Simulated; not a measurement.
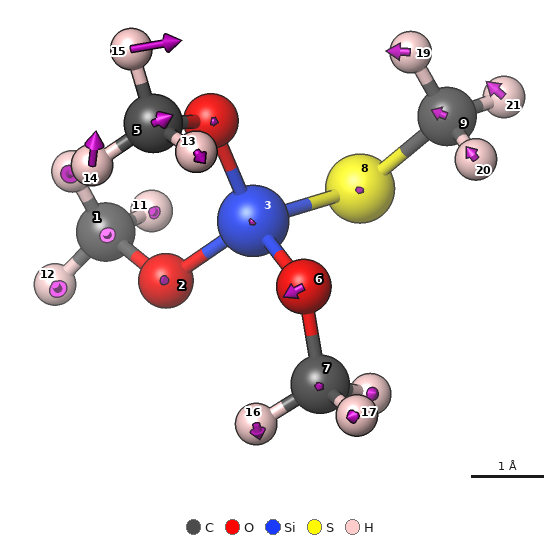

This is a relaxation of C₄H₁₂O₃SSi (coarse preliminary run). The starting structure is drawn; purple arrows show the displacements, at their true length. The two geometries are superimposed by the best rigid fit.

Style: ball-and-stick. Shown face on.

The start comes from a force field.

All numbers below come from an electronic-structure code, RKS PBE-D4/def2-SVP. (force threshold 0.03 eV/Å; at most 200 steps)

### Atoms of which element are displaced furthest, and by how much?

Hydrogen: up to 0.79 Å, against 0.37 Å for carbon.

### What happened in the run?

An H atom moves most after the best rigid fit: 0.79 Å. By element the largest moves are H 0.79 Å, C 0.37 Å, O 0.34 Å, S 0.09 Å, Si 0.08 Å. Near-neighbour distances that change, for instance: C–O 1.357 → 1.420 Å, C–H 1.052 → 1.114 Å, S–Si 2.078 → 2.136 Å, C–H 1.161 → 1.114 Å. Among the angles between lasting bonds that change: O–Si–S 107.2° → 114.9°, C–O–Si 118.3° → 124.9°, Si–S–C 104.8° → 99.4°. Among other motions, groups turn about C–O by about 20°, O–Si by about 20°. Over 14 accepted moves (15 points after the start) the energy falls by 0.639 eV. Largest force component: 3.1 eV/Å at the start, 0.027 eV/Å at the end. The line search rejected the trial step at point 8 of the run, counted from 0. The forces were under the threshold at step 7 (counted from 0), but the run went on from there. The run took about 16 s of wall time on a shared GPU.

Hardware used: one NVIDIA H100 GPU, with 6 threads (processor not recorded). The GPU was shared with other jobs. The program was a development build.
